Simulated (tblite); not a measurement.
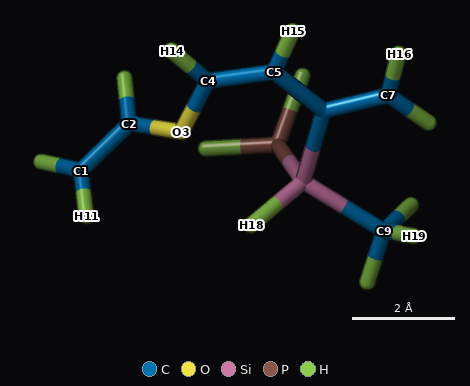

The structure as given in the input (stick view, seen at a tilt; atoms are numbered from 1 in the order of the input). Bond lengths as drawn: C–C 1.32 to 1.44 Å, C–H 1.07 to 1.13 Å, C–O 1.38 Å, C–Si 1.85 to 1.89 Å, H–P 1.45 to 1.46 Å, H–Si 1.45 Å and P–Si 2.21 Å.

**Geometry relaxation, with input and output: C7H13OPSi (part 1 of 2)**

- system: C7H13OPSi
- method: GFN2-xTB geometry optimisation, gas phase (tblite 0.8.0)

It belongs to a series of runs on one base structure; here: H on Si replaced by PH2.

### Input file
```
{"job": {"kind": "relax", "xc": "GFN2-xTB", "basis": "xTB"}, "charge": 0, "multiplicity": 1}
C      3.388900     0.680300     1.266800
C      2.649600     0.032500     0.353700
O      1.509600    -0.671800     0.697500
C      1.130500    -1.875400     0.139600
C     -0.103600    -2.048700    -0.297400
C     -1.136500    -1.045300    -0.284200
C     -2.320000    -1.353800    -0.776300
Si    -0.915300     0.660600     0.388800
C     -2.646400     1.354500     0.670600
P     -0.026200     2.014300    -1.118700
H      3.018900     0.643300     2.281100
H      4.269200     1.207900     0.959600
H      3.005100     0.063700    -0.651100
H      1.891900    -2.657800     0.115200
H     -0.356000    -3.012100    -0.725900
H     -2.420800    -2.371900    -1.149300
H     -3.147700    -0.655900    -0.788900
H     -0.180900     0.644800     1.644200
H     -3.343600     0.622200     1.069700
H     -2.505700     2.225900     1.375800
H     -2.948100     1.800000    -0.315800
H     -0.179300     1.447300    -2.451300
H      1.361600     2.322200    -0.847700
```

The first line tells a small driver script what to run in tblite; the rest is the geometry in Å.

Run on 1 CPU thread, shared host.

Launched with:
```bash
OMP_NUM_THREADS=1 python <driver script> task.json out
```

### The program's output
```
step      E/eV     max force
  0    -810.55554    1.776
  1    -810.79663    1.481
  2    -811.06142    1.571
  3    -811.29621    1.168
  4    -811.42125    0.615
  5    -811.45226    0.471
  6    -811.48089    0.440
  7    -811.49756    0.247
  8    -811.50932    0.246
  9    -811.51913    0.208
 10    -811.52741    0.268
 11    -811.53611    0.271
 12    -811.54550    0.289
 13    -811.55482    0.272
 14    -811.56347    0.253
 15    -811.57121    0.284
 16    -811.57857    0.323
 17    -811.58596    0.318
 18    -811.59376    0.253
 19    -811.60188    0.204
 20    -811.61015    0.264
 21    -811.61914    0.312
 22    -811.62883    0.254
 23    -811.63833    0.225
 24    -811.64741    0.190
 25    -811.65515    0.214
 26    -811.66074    0.182
 27    -811.66521    0.167
 28    -811.67008    0.157
 29    -811.67668    0.249
 30    -811.68497    0.323
 31    -811.69249    0.244
 32    -811.69785    0.162
 33    -811.70218    0.142
 34    -811.70661    0.179
 35    -811.71143    0.198
 36    -811.71578    0.174
 37    -811.71814    0.219
 38    -811.72208    0.177
 39    -811.72550    0.161
 40    -811.73272    0.137
 41    -811.73503    0.129
 42    -811.73816    0.106
 43    -811.74050    0.106
 44    -811.74450    0.176
 45    -811.74971    0.221
 46    -811.75629    0.166
 47    -811.76211    0.189
 48    -811.76645    0.174
 49    -811.76798    0.305
 50    -811.77401    0.177
 51    -811.77775    0.096
 52    -811.78326    0.122
 53    -811.78608    0.132
 54    -811.78927    0.127
 55    -811.79397    0.121
 56    -811.79780    0.134
 57    -811.80111    0.127
 58    -811.80428    0.135
 59    -811.80793    0.132
 60    -811.81109    0.196
 61    -811.81324    0.136
 62    -811.81579    0.091
 63    -811.81763    0.077
 64    -811.81896    0.074
 65    -811.82080    0.068
 66    -811.82215    0.064
 67    -811.82328    0.081
 68    -811.82451    0.086
 69    -811.82602    0.095
 70    -811.82742    0.076
 71    -811.82861    0.062
 72    -811.82972    0.074
 73    -811.83080    0.081
 74    -811.83174    0.094
 75    -811.83259    0.058
 76    -811.83334    0.059
 77    -811.83418    0.071
 78    -811.83483    0.058
 79    -811.83544    0.040
 80    -811.83585    0.035
 81    -811.83617    0.033
 82    -811.83645    0.034
 83    -811.83672    0.039
 84    -811.83695    0.038
 85    -811.83716    0.028
 86    -811.83735    0.033
 87    -811.83755    0.034
 88    -811.83774    0.030
 89    -811.83788    0.022
 90    -811.83800    0.024
 91    -811.83813    0.027
 92    -811.83834    0.035
 93    -811.83865    0.045
 94    -811.83904    0.047
 95    -811.83941    0.044
 96    -811.83974    0.034
 97    -811.84009    0.036
 98    -811.84051    0.046
 99    -811.84097    0.050
100    -811.84135    0.052
101    -811.84165    0.040
102    -811.84191    0.036
103    -811.84227    0.041
104    -811.84263    0.044
105    -811.84305    0.046
106    -811.84343    0.040
107    -811.84379    0.040
108    -811.84408    0.034
109    -811.84434    0.031
110    -811.84455    0.033
111    -811.84472    0.028
112    -811.84481    0.024
113    -811.84487    0.014
114    -811.84494    0.016
115    -811.84501    0.018
116    -811.84509    0.020
117    -811.84515    0.017
118    -811.84520    0.015
119    -811.84525    0.020
120    -811.84531    0.021
121    -811.84538    0.017
122    -811.84543    0.016
123    -811.84549    0.017
124    -811.84557    0.020
125    -811.84565    0.020
126    -811.84573    0.021
127    -811.84579    0.015
128    -811.84584    0.016
129    -811.84587    0.013
130    -811.84590    0.012
131    -811.84592    0.009
```

### Trajectory as extended XYZ (Å, eV, eV/Å), 21 of the 132 frames kept, from step=0 to step=131
```
23
Properties=species:S:1:pos:R:3:forces:R:3 step=0 energy=-810.55554
C     3.3889    0.6803    1.2668   -1.3000  -0.8380  -0.3970
C     2.6496    0.0325    0.3537    0.5470  -0.2340   1.1350
O     1.5096   -0.6718    0.6975    0.3880   0.3770  -0.0460
C     1.1305   -1.8754    0.1396    1.1710   0.6370  -0.0190
C    -0.1036   -2.0487   -0.2974   -0.2240  -0.3360  -0.3000
C    -1.1365   -1.0453   -0.2842    0.4500  -0.2840   0.1550
C    -2.3200   -1.3538   -0.7763   -0.8120  -0.8170  -0.4970
Si   -0.9153    0.6606    0.3888    0.8990  -0.0030   0.5280
C    -2.6464    1.3545    0.6706    0.4020   1.6270  -0.2340
P    -0.0262    2.0143   -1.1187   -0.1320   1.6270  -0.7000
H     3.0189    0.6433    2.2811    0.4800   0.2720   0.0030
H     4.2692    1.2079    0.9596   -0.0970   0.1420   0.2430
H     3.0051    0.0637   -0.6511   -0.2780  -0.4240  -0.8100
H     1.8919   -2.6578    0.1152   -0.1060   0.2300  -0.0600
H    -0.3560   -3.0121   -0.7259   -0.0310  -0.0120   0.1600
H    -2.4208   -2.3719   -1.1493   -0.6000   0.3320  -0.1350
H    -3.1477   -0.6559   -0.7889    0.1570  -0.4530  -0.1710
H    -0.1809    0.6448    1.6442   -0.0330   0.2030   0.2210
H    -3.3436    0.6222    1.0697   -0.0160   0.4650  -0.1460
H    -2.5057    2.2259    1.3758   -0.5800  -0.9740  -0.6710
H    -2.9481    1.8000   -0.3158   -0.2580  -0.5040   1.0890
H    -0.1793    1.4473   -2.4513    0.8630  -0.0120   1.2440
H     1.3616    2.3222   -0.8477   -0.8910  -1.0200  -0.5920
23
Properties=species:S:1:pos:R:3:forces:R:3 step=7 energy=-811.49756
C     3.3654    0.6577    1.2687    0.0170   0.0030  -0.0100
C     2.6827   -0.0189    0.3601   -0.0550  -0.0620   0.0120
O     1.5176   -0.6539    0.6861   -0.0170   0.1130   0.0590
C     1.1665   -1.8398    0.1016    0.2020   0.1180   0.0420
C    -0.0796   -2.0520   -0.3118    0.0580  -0.0460  -0.0270
C    -1.1313   -1.0623   -0.2949   -0.1000  -0.0600  -0.1450
C    -2.3251   -1.4046   -0.7905   -0.0680  -0.0060  -0.0700
Si   -0.8438    0.6939    0.3804   -0.1690   0.0410   0.1760
C    -2.5997    1.3989    0.6626   -0.1270   0.1620   0.0200
P    -0.1100    2.2295   -1.1360    0.1800  -0.0920  -0.0560
H     3.0621    0.6717    2.3029    0.0040  -0.0100  -0.1060
H     4.2371    1.2231    0.9971   -0.0180  -0.0040  -0.0020
H     2.9549   -0.0296   -0.6925    0.0630  -0.1540   0.0610
H     1.9268   -2.6130    0.0937    0.0740   0.0590  -0.1360
H    -0.3297   -3.0288   -0.6969    0.0030  -0.0760  -0.0030
H    -2.5242   -2.3894   -1.1951    0.0500   0.0710   0.0680
H    -3.1471   -0.7125   -0.8180   -0.0130  -0.0230  -0.0290
H    -0.1748    0.6907    1.6974   -0.1000   0.1250  -0.1880
H    -3.3140    0.6770    1.0526    0.1450   0.0200   0.0180
H    -2.5611    2.2259    1.3715   -0.0090  -0.0620  -0.1350
H    -3.0043    1.7898   -0.2725    0.0260  -0.0010   0.1370
H    -0.0360    1.4199   -2.2728   -0.0390  -0.0190   0.2360
H     1.2629    2.1534   -0.9377   -0.1060  -0.0960   0.0790
23
Properties=species:S:1:pos:R:3:forces:R:3 step=13 energy=-811.55482
C     3.3717    0.6576    1.2567    0.0220   0.0190   0.0840
C     2.6858   -0.0320    0.3644   -0.0090  -0.0100  -0.0010
O     1.5073   -0.6309    0.7012    0.0730  -0.0920  -0.1380
C     1.1817   -1.8106    0.0942   -0.0420  -0.0580  -0.0160
C    -0.0606   -2.0485   -0.3245   -0.1640   0.0500  -0.0100
C    -1.1321   -1.0684   -0.3197   -0.0730   0.0520   0.0880
C    -2.3303   -1.4047   -0.8102   -0.0320  -0.1100   0.0020
Si   -0.8916    0.6947    0.3716    0.2590   0.0830  -0.0080
C    -2.6176    1.4222    0.6666   -0.1120   0.0960  -0.0020
P    -0.0954    2.2244   -1.1087    0.0740  -0.0790  -0.0170
H     3.0563    0.6786    2.2834   -0.0510   0.1000   0.0340
H     4.2412    1.2221    0.9904    0.1090  -0.0160  -0.0490
H     2.9805   -0.1133   -0.6762    0.0320  -0.0490  -0.0330
H     1.9671   -2.5607    0.0345   -0.0170   0.1180  -0.0160
H    -0.3054   -3.0383   -0.6908    0.0780   0.0850  -0.0520
H    -2.5244   -2.3984   -1.1902   -0.0080   0.0290  -0.0290
H    -3.1629   -0.7186   -0.8376    0.1460  -0.0830  -0.0230
H    -0.2013    0.7536    1.6612   -0.0070   0.0130   0.0470
H    -3.2872    0.6778    1.0761   -0.1630   0.0370   0.0540
H    -2.5735    2.2555    1.3617    0.0180  -0.0380   0.0000
H    -3.0330    1.8084   -0.2595   -0.1100  -0.0420   0.0020
H    -0.0430    1.3707   -2.1977   -0.0310  -0.0340  -0.0280
H     1.2621    2.0859   -0.8910    0.0080  -0.0690   0.1110
23
Properties=species:S:1:pos:R:3:forces:R:3 step=20 energy=-811.61015
C     3.3911    0.6639    1.2500   -0.0110   0.0500  -0.0010
C     2.7204   -0.0563    0.3685   -0.0110   0.0110  -0.0030
O     1.5110   -0.6018    0.6768    0.0280  -0.0060  -0.0060
C     1.1814   -1.7712    0.0589    0.0260   0.0380  -0.0020
C    -0.0689   -2.0230   -0.3244    0.0300   0.0240  -0.0560
C    -1.1581   -1.0617   -0.2922    0.0570  -0.0730   0.0330
C    -2.3332   -1.4332   -0.8133   -0.0150   0.0880  -0.0250
Si   -0.9316    0.7270    0.3875    0.0880  -0.2260  -0.1040
C    -2.6689    1.4432    0.6713   -0.0570   0.0290   0.0540
P    -0.0333    2.1902   -1.1000   -0.1460  -0.0570   0.1610
H     3.0241    0.7719    2.2560    0.0080   0.0920  -0.0530
H     4.2893    1.1801    0.9740    0.0750  -0.0450   0.0420
H     3.0539   -0.2262   -0.6507    0.1040   0.0200   0.0200
H     1.9968   -2.4784   -0.0663   -0.0930  -0.0150  -0.0130
H    -0.2669   -3.0041   -0.7398   -0.0840   0.1040   0.0090
H    -2.5152   -2.4242   -1.2113    0.0930   0.1030   0.0540
H    -3.1540   -0.7433   -0.8794   -0.1040  -0.0190   0.0270
H    -0.2238    0.8279    1.6702   -0.0600  -0.0610  -0.0050
H    -3.3390    0.7269    1.1273   -0.0610  -0.0770   0.0730
H    -2.5813    2.2837    1.3491   -0.0770   0.1140   0.0100
H    -3.1345    1.8027   -0.2396    0.0260   0.0230  -0.0570
H    -0.0495    1.2862   -2.1456    0.1470  -0.0260  -0.0750
H     1.2854    1.9467   -0.7710    0.0350  -0.0890  -0.0810
23
Properties=species:S:1:pos:R:3:forces:R:3 step=26 energy=-811.66074
C     3.4162    0.6970    1.2388    0.0150   0.0060  -0.0360
C     2.7698   -0.0655    0.3729    0.0720  -0.0400   0.0330
O     1.5315   -0.5671    0.6392    0.0140   0.0290  -0.0120
C     1.1837   -1.7253    0.0139   -0.0150   0.0330  -0.0490
C    -0.0736   -1.9850   -0.3412    0.0160   0.0180  -0.0120
C    -1.1837   -1.0599   -0.2579   -0.0100   0.0670  -0.0960
C    -2.3415   -1.4288   -0.8149   -0.0260  -0.0280   0.0130
Si   -0.9875    0.7079    0.4189   -0.1460   0.1050   0.0260
C    -2.7295    1.4562    0.6963    0.0540  -0.0250  -0.0060
P    -0.0011    2.1048   -1.0586    0.0390   0.0510  -0.0500
H     2.9939    0.9273    2.2010    0.0190   0.0250  -0.0440
H     4.3741    1.1116    0.9869   -0.0280   0.0310   0.0420
H     3.1768   -0.3154   -0.6041    0.0350  -0.0420   0.0720
H     1.9880   -2.4310   -0.1647    0.0110   0.0020  -0.0010
H    -0.2753   -2.9418   -0.8008    0.0000  -0.0570   0.0410
H    -2.4679   -2.4162   -1.2253   -0.0520  -0.0990  -0.1030
H    -3.1881   -0.7743   -0.8921   -0.0730   0.0450   0.1060
H    -0.2744    0.8413    1.6895   -0.0080  -0.1040   0.1080
H    -3.4083    0.7688    1.1955    0.0970   0.0380  -0.0210
H    -2.6254    2.3352    1.3250   -0.0510   0.0060   0.0150
H    -3.2026    1.7839   -0.2256    0.0580  -0.0570  -0.0180
H     0.0272    1.2253   -2.1251   -0.0610  -0.0590  -0.0430
H     1.2928    1.7779   -0.7116    0.0390   0.0550   0.0360
23
Properties=species:S:1:pos:R:3:forces:R:3 step=33 energy=-811.70218
C     3.4485    0.7319    1.2269    0.0170  -0.0100   0.0370
C     2.8411   -0.0962    0.3932    0.0240   0.0380  -0.0450
O     1.5638   -0.5275    0.5886    0.0080   0.0430  -0.0420
C     1.1830   -1.6683   -0.0476   -0.0190  -0.0130   0.0280
C    -0.0804   -1.9296   -0.3862    0.0140   0.0080   0.0020
C    -1.2165   -1.0348   -0.2904    0.0060   0.0280   0.1010
C    -2.3765   -1.4388   -0.8219    0.0580   0.0550   0.0520
Si   -1.0265    0.7186    0.4447   -0.0610   0.0430   0.0150
C    -2.7613    1.4855    0.7159    0.0880  -0.1000  -0.0440
P     0.0390    2.0518   -1.0532    0.0170  -0.0140   0.0190
H     2.9756    1.0732    2.1289   -0.0600   0.0170  -0.0010
H     4.4404    1.0878    1.0221   -0.0180  -0.0100  -0.0210
H     3.3165   -0.4360   -0.5225    0.0290  -0.0920   0.0490
H     1.9758   -2.3842   -0.2404    0.0010  -0.0100   0.0000
H    -0.2796   -2.9058   -0.8065    0.0300  -0.0030  -0.0700
H    -2.4728   -2.4118   -1.2829   -0.0630   0.0420   0.0120
H    -3.2504   -0.8128   -0.8212   -0.0320  -0.0360   0.0010
H    -0.3484    0.7600    1.7501   -0.0090  -0.0750  -0.0590
H    -3.4140    0.7982    1.2493    0.0290   0.0480  -0.0810
H    -2.7016    2.3962    1.3079    0.0590  -0.0650  -0.1110
H    -3.2231    1.7361   -0.2362   -0.0430   0.0130   0.0930
H     0.0514    1.1453   -2.1085   -0.0290   0.0030   0.1120
H     1.3114    1.6880   -0.6539   -0.0480   0.0900  -0.0490
23
Properties=species:S:1:pos:R:3:forces:R:3 step=39 energy=-811.72550
C     3.4616    0.7428    1.2277   -0.0280   0.0140  -0.0790
C     2.8766   -0.1055    0.3973   -0.0250  -0.0580   0.0680
O     1.5805   -0.4951    0.5459   -0.0390  -0.0260  -0.0010
C     1.1846   -1.6432   -0.0674    0.0030   0.0090  -0.0390
C    -0.0801   -1.9046   -0.4037   -0.0320  -0.0070  -0.0030
C    -1.2265   -1.0237   -0.2832   -0.0330  -0.0490  -0.0460
C    -2.3899   -1.4286   -0.8070   -0.0560  -0.0440   0.0000
Si   -1.0370    0.7238    0.4513    0.1210  -0.1060   0.0110
C    -2.7604    1.4819    0.7055   -0.0680   0.0520  -0.0250
P     0.0419    2.0431   -1.0423   -0.0480   0.0230  -0.0080
H     2.9470    1.1381    2.0834   -0.0420   0.0440  -0.0150
H     4.4622    1.0807    1.0385    0.0210  -0.0290   0.0540
H     3.3942   -0.5238   -0.4586    0.0490  -0.0430  -0.0320
H     1.9678   -2.3687   -0.2659    0.0280   0.0300   0.0140
H    -0.2706   -2.8820   -0.8296    0.0050   0.0430  -0.0280
H    -2.4957   -2.3857   -1.3001    0.0490  -0.0020   0.0670
H    -3.2885   -0.8364   -0.7728    0.0880   0.0670   0.0290
H    -0.3813    0.6796    1.7643    0.0280   0.0180   0.0020
H    -3.4058    0.8055    1.2519   -0.0440  -0.0310   0.0560
H    -2.7007    2.4070    1.2674    0.0580   0.0210   0.0420
H    -3.2442    1.7180   -0.2345   -0.0290  -0.0030  -0.1120
H     0.0413    1.1027   -2.0660    0.0120   0.0240   0.0630
H     1.3183    1.7012   -0.6463   -0.0180   0.0540  -0.0170
23
Properties=species:S:1:pos:R:3:forces:R:3 step=46 energy=-811.75629
C     3.4584    0.7623    1.2018   -0.0210   0.0730   0.1000
C     2.9142   -0.1574    0.4212    0.0190   0.0450  -0.0080
O     1.5883   -0.4667    0.4860    0.0930  -0.0200  -0.0740
C     1.1857   -1.6119   -0.1237    0.0820  -0.0390  -0.0170
C    -0.0753   -1.8830   -0.4627   -0.0070  -0.0730   0.1350
C    -1.2290   -1.0294   -0.2891    0.0110   0.0230  -0.0870
C    -2.4051   -1.4364   -0.7768   -0.0690  -0.0070   0.0140
Si   -1.0424    0.6997    0.4771    0.0890   0.0300  -0.0500
C    -2.7666    1.4772    0.6846   -0.0380   0.0380   0.0810
P     0.0063    2.0494   -1.0147   -0.1420   0.0400   0.0760
H     2.8735    1.2741    1.9472    0.0020   0.0060  -0.0650
H     4.4963    1.0317    1.1179   -0.0910  -0.0800  -0.0330
H     3.4959   -0.6856   -0.3326   -0.0910  -0.0290   0.0890
H     1.9763   -2.3277   -0.3180    0.0400  -0.0550  -0.0730
H    -0.2617   -2.8542   -0.9008    0.0310   0.0000  -0.0470
H    -2.5307   -2.3924   -1.2676    0.0220   0.0610   0.0410
H    -3.2818   -0.8200   -0.6977   -0.0670  -0.0510  -0.0130
H    -0.3948    0.6082    1.7927   -0.0080   0.0520  -0.0070
H    -3.4198    0.8435    1.2729   -0.0320  -0.0490   0.0260
H    -2.6737    2.4201    1.2139   -0.0200   0.0490  -0.0370
H    -3.2594    1.6782   -0.2632    0.0870   0.0010   0.0160
H     0.0404    1.0612   -1.9775    0.0290  -0.0330  -0.1570
H     1.3001    1.7858   -0.6351    0.0820   0.0170   0.0910
23
Properties=species:S:1:pos:R:3:forces:R:3 step=52 energy=-811.78326
C     3.4437    0.7778    1.1955   -0.0060  -0.0080  -0.0520
C     2.9311   -0.1832    0.4438   -0.0390  -0.0420   0.0200
O     1.6018   -0.4604    0.4276   -0.0740  -0.0240  -0.0280
C     1.2036   -1.6105   -0.1738   -0.0260  -0.0210  -0.0250
C    -0.0658   -1.8864   -0.4840   -0.0040   0.0180  -0.0710
C    -1.2209   -1.0300   -0.3047   -0.0070  -0.0250   0.1190
C    -2.4135   -1.4404   -0.7501    0.0150   0.0040  -0.0030
Si   -1.0378    0.6880    0.4948   -0.0530   0.0470  -0.0550
C    -2.7656    1.4761    0.6976    0.0270  -0.0060  -0.0170
P    -0.0269    2.0547   -1.0026   -0.0420   0.0080   0.0240
H     2.8225    1.3828    1.8308    0.0050  -0.0060   0.0000
H     4.4973    0.9791    1.1733   -0.0100   0.0350   0.0040
H     3.5369   -0.8002   -0.2148    0.0590   0.0030   0.0800
H     1.9969   -2.3232   -0.3867   -0.0400   0.0260  -0.0300
H    -0.2482   -2.8422   -0.9572   -0.0040  -0.0240   0.0310
H    -2.5583   -2.3968   -1.2295    0.0560  -0.0270  -0.0140
H    -3.2917   -0.8279   -0.6580   -0.0250  -0.0060   0.0230
H    -0.3998    0.5941    1.8141    0.0290   0.0230  -0.0130
H    -3.4420    0.8701    1.2937    0.0780   0.0220  -0.0050
H    -2.6737    2.4468    1.1759   -0.0070  -0.0270   0.0270
H    -3.2292    1.6444   -0.2709   -0.0020  -0.0050   0.0040
H     0.0592    1.0569   -1.9599    0.0530   0.0300  -0.0660
H     1.2755    1.8576   -0.5989    0.0140   0.0040   0.0470
23
Properties=species:S:1:pos:R:3:forces:R:3 step=59 energy=-811.80793
C     3.4150    0.7927    1.1694    0.0100   0.0200   0.0460
C     2.9334   -0.2310    0.4840    0.0210  -0.0140  -0.0120
O     1.6039   -0.4576    0.3471   -0.0040  -0.0300   0.0090
C     1.2042   -1.6061   -0.2520    0.0160  -0.0050  -0.0050
C    -0.0715   -1.8883   -0.5286    0.0410  -0.0080   0.0800
C    -1.2247   -1.0457   -0.2741    0.0280   0.0290  -0.1260
C    -2.4206   -1.4560   -0.7103    0.0230  -0.0230   0.0180
Si   -1.0358    0.6857    0.5001   -0.0450  -0.0340  -0.0660
C    -2.7569    1.4841    0.6980    0.0230  -0.0580   0.0150
P    -0.0564    2.0686   -0.9959    0.0880  -0.0330  -0.0310
H     2.7792    1.4900    1.6808   -0.0730   0.0340  -0.0210
H     4.4735    0.9445    1.2339    0.0620   0.0220   0.0190
H     3.5981   -0.9341   -0.0129   -0.0970  -0.0350  -0.0110
H     1.9990   -2.3047   -0.5009   -0.0230   0.0170  -0.0220
H    -0.2503   -2.8444   -1.0061   -0.0740   0.0660   0.0310
H    -2.5479   -2.4077   -1.2021   -0.0170  -0.0440  -0.0310
H    -3.3073   -0.8606   -0.5969   -0.0310  -0.0090   0.0540
H    -0.3873    0.6054    1.8142    0.0500   0.0170   0.0090
H    -3.4225    0.8966    1.3215    0.0060  -0.0240  -0.0160
H    -2.6694    2.4672    1.1513    0.0220  -0.0080  -0.0360
H    -3.2204    1.6112   -0.2773   -0.0410   0.0400   0.0580
H     0.1272    1.0867   -1.9627    0.0220   0.0540   0.0540
H     1.2327    1.9305   -0.5246   -0.0060   0.0270  -0.0160
```

Run time: the GFN2-xTB geometry optimisation behind this (23 atoms in its input) took 2.7 s of wall time on one thread of Arm Neoverse N1, with a peak memory of 0.18 GiB. The machine was shared with other jobs.
